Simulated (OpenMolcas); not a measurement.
**C4H10O (2-methoxypropane) at FNO-MP2/def2-TZVP (RICD fitting, virtual fraction 0.2)**

Aim: the energy of C4H10O (2-methoxypropane). 

Program for the calculation: OpenMolcas 26.06.

3 further runs of the same task are left out: 3 set aside as unsound or not needed.

## Step 1: The structure to begin with

C4H10O has 15 atoms, charge 0, and is taken as a singlet. SMILES: `COC(C)C`. The coordinates come from a GFN2-xTB relaxation. This is one conformer, not always the lowest.

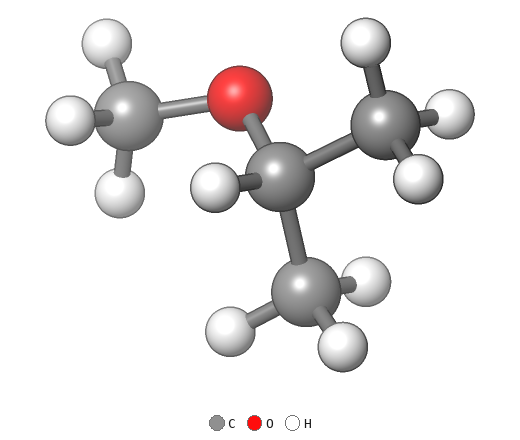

The structure, seen from a chosen angle (carbon grey, oxygen red, hydrogen white).

## Step 2: The energy at FNO-MP2/def2-TZVP (RICD fitting, virtual fraction 0.2)

The input, coord.xyz:

```xyz
15

C     -1.590020    -0.289540     1.269180
O     -1.084790    -0.318750    -0.037670
C      0.161810     0.334190    -0.216720
C      1.328900    -0.473590     0.356940
C      0.332020     0.541320    -1.718520
H     -0.991440    -0.893920     1.961030
H     -1.641110     0.738080     1.653520
H     -2.595980    -0.704130     1.217070
H      0.124400     1.316830     0.286160
H      2.267140     0.024700     0.129280
H      1.337810    -1.467350    -0.084560
H      1.246080    -0.571860     1.436790
H      1.248840     1.087230    -1.922920
H      0.368820    -0.423290    -2.217220
H     -0.512500     1.100090    -2.112360
```

The input, job.inp:

```
* C4H10O FNO-MP2
>>> EXPORT MOLCAS_PRINT=2

&gateway
 baslib = $CurrDir
 coord = coord.xyz
 basis = def2-TZVP
 group = NoSym
 ricd

&seward

&scf
 prorbitals = 0

&mbpt2
 fnomp2 = 0.2
 domp2
 frozen = 5
```

The basis set def2-TZVP is read from a file made from the Basis Set Exchange's data (not shown).

Run with:

```bash
$ export MOLCAS_MEM=1860
$ pymolcas job.inp > job.log
```

What it wrote:

```text
--- Start Module: gateway ---
[...]
--- Stop Module: gateway /rc=_RC_ALL_IS_WELL_ ---
[...]
      Basis functions          215
[...]
--- Start Module: scf ---
[...]
       Convergence after  11 Iterations
[...]
::    Total SCF energy                               -232.2333717902
[...]
      Total spin, S                                     0.0000000000
[...]
      Total electronic charge=   42.000000
      Total            charge=   -0.000000
[...]
      Dipole Moment (debye):
      Origin of the operator (angstrom)=   -0.1850   -0.0478   -0.0535
                   X=  6.9758E-01               Y=  6.0060E-01               Z=  9.6863E-01           Total=  1.3363E+00
      Quadrupole Moment (debye*angstrom):
[...]
--- Stop Module: scf /rc=_RC_ALL_IS_WELL_ ---
[...]
--- Start Module: mbpt2 ---
[...]
WARNING!
Default frozen orbitals as non valence orbitals is overwritten by user input.
Default values:   5
[...]
       Reference weight ( Cref**2 )         =        0.83047
::    Total MBPT2 energy                             -232.8707394459
[...]
--- Stop Module: mbpt2 /rc=_RC_ALL_IS_WELL_ ---
[...]
```

Wall time 32 s (1 thread of Arm Neoverse V1, shared host); peak memory 0.24 GiB.

## Step 3: Summary of results

At FNO-MP2/def2-TZVP (RICD fitting, virtual fraction 0.2), 5 core orbitals frozen:

```
                                   quantity          value
                               total energy  -232.87074 Eh
         dipole moment (mean-field density)         1.34 D
        HOMO energy (Hartree–Fock orbitals)      -11.24 eV
        LUMO energy (Hartree–Fock orbitals)        3.83 eV
      HOMO–LUMO gap (Hartree–Fock orbitals)       15.07 eV
correlation energy (5 core orbitals frozen)     -637.4 mEh
```

**Reading.** Mulliken charges of the mean-field density run from -0.40 on O2 to +0.20 on C3.
